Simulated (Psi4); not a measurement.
## Energy and gradient calculation, with input and output: AlNH5F (charge +1)

- system: AlNH5F, charge +1, multiplicity 2
- method: HF/6-311+G**, UHF (Psi4 1.11)

The geometry is that of the parent species in another charge or spin state. The geometry comes from this level: GFN2-xTB.

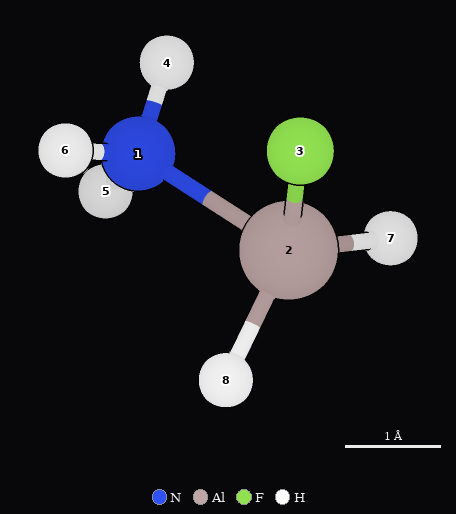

Fig. 1: The structure as given in the input (ball-and-stick view, seen at a tilt; atoms are numbered from 1 in the order of the input). Sticks mark near contacts. Bond lengths as drawn: Al–F 1.66 Å, Al–H 1.54 Å, Al–N 2.08 Å and H–N 1.01 to 1.02 Å.

Input file (run.py):
```python
import numpy as np
from ase.calculators.psi4 import Psi4
from ase import Atoms

mol = Atoms(['N', 'Al', 'F', 'H', 'H', 'H', 'H', 'H'], positions=[
    [-0.575430, 0.776930, -0.227880],
    [0.571270, -0.897700, 0.211280],
    [1.772400, -0.035390, 0.967820],
    [-0.008000, 1.411570, -0.786860],
    [-1.440790, 0.594200, -0.725840],
    [-0.798560, 1.246050, 0.648020],
    [0.879050, -1.416870, -1.209910],
    [-0.399940, -1.678800, 1.123360],
])
calc = Psi4(atoms=mol, method='scf', basis='6-311+G**', memory='1600MB', num_threads=1, charge=1, multiplicity=2, label='alfh5n', reference='uhf')
calc.psi4.set_options({'puream': True, 'e_convergence': 1e-09, 'd_convergence': 1e-08, 'scf_type': 'pk', 'maxiter': 200})
mol.calc = calc

forces = mol.get_forces()
print(f'energy: {mol.get_potential_energy():.6f} eV')
print('forces / eV A^-1')
print(np.round(forces, 5))
```

Launched with:
```bash
python run.py
```

What the program printed:
```
gradient() will perform analytic gradient computation.

   => Loading Basis Set <=

    Name: 6-311+G**
    Role: ORBITAL
    Keyword: BASIS

         ---------------------------------------------------------
                                   SCF
                              UHF Reference
                        1 Threads,   1525 MiB Core
         ---------------------------------------------------------

  ==> Geometry <==

    Molecular point group: c1
    Full point group: C1

    Geometry (in Angstrom), charge = 1, multiplicity = 2:

       Center              X                  Y                   Z               Mass
    ------------   -----------------  -----------------  -----------------  -----------------
         N           -1.179018982987     0.990040492493    -0.534514014766    14.003074004430
         AL          -0.032318982987    -0.684589507507    -0.095354014766    26.981538530000
         F            1.168811017013     0.177720492493     0.661185985234    18.998403162730
         H           -0.611588982987     1.624680492493    -1.093494014766     1.007825032230
         H           -2.044378982987     0.807310492493    -1.032474014766     1.007825032230
         H           -1.402148982987     1.459160492493     0.341385985234     1.007825032230
         H            0.275461017013    -1.203759507507    -1.516544014766     1.007825032230
         H           -1.003528982987    -1.465689507507     0.816725985234     1.007825032230

  Running in c1 symmetry.

  Rotational constants: A =      0.49057  B =      0.21692  C =      0.16505 [cm^-1]
  Rotational constants: A =  14707.05049  B =   6503.15084  C =   4947.95316 [MHz]
  Nuclear repulsion =  113.154960667892112

  Charge       = 1
  Multiplicity = 2
  Electrons    = 33
  Nalpha       = 17
  Nbeta        = 16

  ==> Algorithm <==

  SCF Algorithm Type is PK.
  DIIS enabled.
  MOM disabled.
  Fractional occupation disabled.
  Guess Type is SAD.
  Energy threshold   = 1.00e-09
  Density threshold  = 1.00e-08
  Integral threshold = 1.00e-12

  ==> Primary Basis <==

  Basis Set: 6-311+G**
    Blend: 6-311+G**
    Number of shells: 54
    Number of basis functions: 104
    Number of Cartesian functions: 107
    Spherical Harmonics?: true
    Max angular momentum: 2

  ==> Integral Setup <==

  Using in-core PK algorithm.
   Calculation information:
      Number of atoms:                   8
      Number of AO shells:              54
      Number of primitives:             93
      Number of atomic orbitals:       107
      Number of basis functions:       104

      Integral cutoff                 1.00e-12
      Number of threads:                 1

  Performing in-core PK
  Using 29817060 doubles for integral storage.
  We computed 998048 shell quartets total.
  Whereas there are 1103355 unique shell quartets.

  ==> DiskJK: Disk-Based J/K Matrices <==

    J tasked:                  Yes
    K tasked:                  Yes
    wK tasked:                  No
    Memory [MiB]:             1144
    Schwarz Cutoff:          1E-12

  Minimum eigenvalue in the overlap matrix is 8.5961345075E-04.
  Reciprocal condition number of the overlap matrix is 1.0662223593E-04.
    Using symmetric orthogonalization.

  ==> Pre-Iterations <==

  SCF Guess: Superposition of Atomic Densities via on-the-fly atomic UHF (no occupation information).

   -------------------------
    Irrep   Nso     Nmo
   -------------------------
     A        104     104
   -------------------------
    Total     104     104
   -------------------------

  ==> Iterations <==

                        Total Energy        Delta E     RMS |[F,P]|

   @UHF iter SAD:  -397.78788189478388   -3.97788e+02   0.00000e+00
   @UHF iter   1:  -398.36490799589546   -5.77026e-01   5.24120e-03 ADIIS/DIIS
   @UHF iter   2:  -398.46772160678063   -1.02814e-01   3.33458e-03 ADIIS/DIIS
   @UHF iter   3:  -398.50584436797209   -3.81228e-02   5.71832e-04 ADIIS/DIIS
   @UHF iter   4:  -398.50950443700907   -3.66007e-03   2.36404e-04 ADIIS/DIIS
   @UHF iter   5:  -398.51033096379410   -8.26527e-04   1.07202e-04 ADIIS/DIIS
   @UHF iter   6:  -398.51055569108598   -2.24727e-04   3.56972e-05 DIIS
   @UHF iter   7:  -398.51058445938662   -2.87683e-05   1.09291e-05 DIIS
   @UHF iter   8:  -398.51058707605614   -2.61667e-06   3.69310e-06 DIIS
   @UHF iter   9:  -398.51058731823542   -2.42179e-07   1.57969e-06 DIIS
   @UHF iter  10:  -398.51058737484431   -5.66089e-08   6.96261e-07 DIIS
   @UHF iter  11:  -398.51058739320086   -1.83566e-08   3.76915e-07 DIIS
   @UHF iter  12:  -398.51058740135250   -8.15163e-09   3.19802e-07 DIIS
   @UHF iter  13:  -398.51058741191412   -1.05616e-08   2.71507e-07 DIIS
   @UHF iter  14:  -398.51058743353411   -2.16200e-08   1.27450e-07 DIIS
   @UHF iter  15:  -398.51058743820369   -4.66957e-09   3.76227e-08 DIIS
   @UHF iter  16:  -398.51058743833613   -1.32445e-10   1.41439e-08 DIIS
   @UHF iter  17:  -398.51058743834210   -5.96856e-12   5.56034e-09 DIIS
  Energy and wave function converged.

  ==> Post-Iterations <==

   @Spin Contamination Metric:   7.265796877E-02
   @S^2 Expected:                7.500000000E-01
   @S^2 Observed:                8.226579688E-01
   @S   Expected:                5.000000000E-01
   @S   Observed:                5.000000000E-01

    Orbital Energies [Eh]
    ---------------------

    Alpha Occupied:

       1A    -58.733109     2A    -26.425159     3A    -15.826798
       4A     -5.142736     5A     -3.464113     6A     -3.457607
       7A     -3.456529     8A     -1.710929     9A     -1.428007
      10A     -0.913320    11A     -0.912736    12A     -0.909852
      13A     -0.820681    14A     -0.815577    15A     -0.801762
      16A     -0.777034    17A     -0.745555

    Alpha Virtual:

      18A     -0.110793    19A     -0.082885    20A     -0.079588
      21A     -0.067853    22A     -0.047406    23A     -0.022463
      24A     -0.005689    25A      0.004045    26A      0.015453
      27A      0.032524    28A      0.038821    29A      0.065612
      30A      0.075806    31A      0.089950    32A      0.098708
      33A      0.154078    34A      0.164921    35A      0.202304
      36A      0.241123    37A      0.257327    38A      0.267950
      39A      0.270157    40A      0.310359    41A      0.331406
      42A      0.354358    43A      0.384238    44A      0.442058
      45A      0.488263    46A      0.527011    47A      0.597624
      48A      0.655031    49A      0.695504    50A      0.711242
      51A      0.743792    52A      0.759423    53A      0.765872
      54A      0.771347    55A      0.846560    56A      0.914766
      57A      1.139477    58A      1.160748    59A      1.219985
      60A      1.320808    61A      1.442386    62A      1.451750
      63A      1.474010    64A      1.515288    65A      1.521146
      66A      1.547620    67A      1.580260    68A      1.770891
      69A      1.789589    70A      1.848767    71A      1.934422
      72A      1.968353    73A      1.991463    74A      2.048052
      75A      2.200295    76A      2.351075    77A      2.571838
      78A      2.573394    79A      2.634421    80A      2.679760
      81A      2.752645    82A      2.756507    83A      2.759934
      84A      2.949188    85A      3.167452    86A      3.170712
      87A      4.083768    88A      4.088984    89A      4.139183
      90A      4.150508    91A      4.326875    92A      4.378363
      93A      4.703027    94A      4.927012    95A      4.944271
      96A      6.823604    97A      6.834669    98A      6.859825
      99A      8.618095   100A      8.751192   101A      8.825842
     102A     36.773859   103A     68.652397   104A    122.798635

    Beta Occupied:

       1A    -58.733422     2A    -26.424141     3A    -15.827627
       4A     -5.144362     5A     -3.459899     6A     -3.457683
       7A     -3.454042     8A     -1.708211     9A     -1.429144
      10A     -0.913797    11A     -0.910028    12A     -0.860463
      13A     -0.804210    14A     -0.781963    15A     -0.770397
      16A     -0.645839

    Beta Virtual:

      17A     -0.325677    18A     -0.112743    19A     -0.082976
      20A     -0.074122    21A     -0.062434    22A     -0.037275
      23A     -0.021985    24A     -0.001734    25A      0.004350
      26A      0.021536    27A      0.046149    28A      0.051587
      29A      0.074162    30A      0.076517    31A      0.094482
      32A      0.117559    33A      0.154243    34A      0.167074
      35A      0.202227    36A      0.243319    37A      0.266035
      38A      0.276754    39A      0.277658    40A      0.346069
      41A      0.355896    42A      0.357281    43A      0.406273
      44A      0.441244    45A      0.501230    46A      0.532678
      47A      0.595773    48A      0.692660    49A      0.701726
      50A      0.719660    51A      0.741854    52A      0.758790
      53A      0.774314    54A      0.787977    55A      0.851083
      56A      0.920616    57A      1.147241    58A      1.171791
      59A      1.222176    60A      1.374604    61A      1.467491
      62A      1.488256    63A      1.503845    64A      1.526036
      65A      1.550119    66A      1.572892    67A      1.630173
      68A      1.774694    69A      1.791821    70A      1.877006
      71A      1.959688    72A      1.970990    73A      1.997043
      74A      2.109682    75A      2.203711    76A      2.351648
      77A      2.579681    78A      2.599990    79A      2.677114
      80A      2.712364    81A      2.758184    82A      2.762177
      83A      2.779773    84A      2.949028    85A      3.167251
      86A      3.170241    87A      4.087077    88A      4.092110
      89A      4.138717    90A      4.153510    91A      4.325376
      92A      4.378880    93A      4.700183    94A      4.926807
      95A      4.943870    96A      6.828077    97A      6.834470
      98A      6.859956    99A      8.617798   100A      8.758967
     101A      8.824058   102A     36.773191   103A     68.652922
     104A    122.797299

    Final Occupation by Irrep:
              A
    DOCC [    16 ]
    SOCC [     1 ]
    NA   [    17 ]
    NB   [    16 ]

  @UHF Final Energy:  -398.51058743834210

   => Energetics <=

    Nuclear Repulsion Energy =            113.1549606678921123
    One-Electron Energy =                -771.6643630261648923
    Two-Electron Energy =                 259.9988149199307372
    Total Energy =                       -398.5105874383420996

  UHF NO Occupations:
  HONO-2 :   15  A 1.9998579
  HONO-1 :   16  A 1.9632028
  HONO-0 :   17  A 1.0000000
  LUNO+0 :   18  A 0.0367972
  LUNO+1 :   19  A 0.0001421
  LUNO+2 :   20  A 0.0000495
  LUNO+3 :   21  A 0.0000090

Computation Completed

Properties will be evaluated at   0.000000,   0.000000,   0.000000 [a0]

Properties computed using the SCF density matrix

 Multipole Moments:

 ------------------------------------------------------------------------------------
     Multipole            Electronic (a.u.)      Nuclear  (a.u.)        Total (a.u.)
 ------------------------------------------------------------------------------------

 L = 1.  Multiply by 2.5417464519 to convert [e a0] to [Debye]
 Dipole X            :          3.4120954           -5.5561074           -2.1440120
 Dipole Y            :         -1.9924038            1.6096815           -0.3827223
 Dipole Z            :          1.6559060           -2.8627962           -1.2068902
 Magnitude           :                                                    2.4899494

 ------------------------------------------------------------------------------------

	total time  =          4 seconds =       0.07 minutes

         ------------------------------------------------------------
                                   SCF GRAD
         ------------------------------------------------------------

  ==> Geometry <==

    Molecular point group: c1
    Full point group: C1

    Geometry (in Angstrom), charge = 1, multiplicity = 2:

       Center              X                  Y                   Z               Mass
    ------------   -----------------  -----------------  -----------------  -----------------
         N           -1.179018982987     0.990040492493    -0.534514014766    14.003074004430
         AL          -0.032318982987    -0.684589507507    -0.095354014766    26.981538530000
         F            1.168811017013     0.177720492493     0.661185985234    18.998403162730
         H           -0.611588982987     1.624680492493    -1.093494014766     1.007825032230
         H           -2.044378982987     0.807310492493    -1.032474014766     1.007825032230
         H           -1.402148982987     1.459160492493     0.341385985234     1.007825032230
         H            0.275461017013    -1.203759507507    -1.516544014766     1.007825032230
         H           -1.003528982987    -1.465689507507     0.816725985234     1.007825032230

  Nuclear repulsion =  113.154960667892112

  ==> Basis Set <==

  Basis Set: 6-311+G**
    Blend: 6-311+G**
    Number of shells: 54
    Number of basis functions: 104
    Number of Cartesian functions: 107
    Spherical Harmonics?: true
    Max angular momentum: 2

  ==> DirectJKGrad: Integral-Direct SCF Gradients <==

    Gradient:                    1
    J tasked:                  Yes
    K tasked:                  Yes
    wK tasked:                  No
    Integrals threads:           1
    Schwarz Cutoff:          1E-12

  -Total Gradient:
     Atom            X                  Y                   Z
    ------   -----------------  -----------------  -----------------
       1       -0.004929875576     0.012235168648    -0.001415489499
       2       -0.023081982629    -0.079137557730    -0.020663079652
       3        0.007778804231     0.013243353621     0.005621021129
       4        0.008070153316     0.001925827212    -0.006397847182
       5       -0.005596795629    -0.006181280958    -0.003806623988
       6       -0.001118531962    -0.000125381081     0.010421626293
       7       -0.002756682711     0.026482866073     0.030266438090
       8        0.021634910960     0.031557004213    -0.014026045191

	total time  =          3 seconds =       0.05 minutes
```

Standard output:
```
energy: -10844.025430 eV
forces / eV A^-1
[[ 0.2535  -0.62916  0.07279]
 [ 1.18692  4.06942  1.06254]
 [-0.4     -0.681   -0.28904]
 [-0.41498 -0.09903  0.32899]
 [ 0.2878   0.31785  0.19574]
 [ 0.05752  0.00645 -0.5359 ]
 [ 0.14175 -1.3618  -1.55636]
 [-1.11251 -1.62273  0.72125]]
```

Results in brief:

- outcome: converged
- total energy: −398.510587 hartree
- basis functions: 104
- largest force: 4.370 eV/Å
- ⟨S²⟩: 0.823
- hardware: 1 thread of Intel Xeon (Emerald Rapids), 16 GiB of memory available, shared host
- wall time: 7.8 s
- peak memory: 0.42 GiB
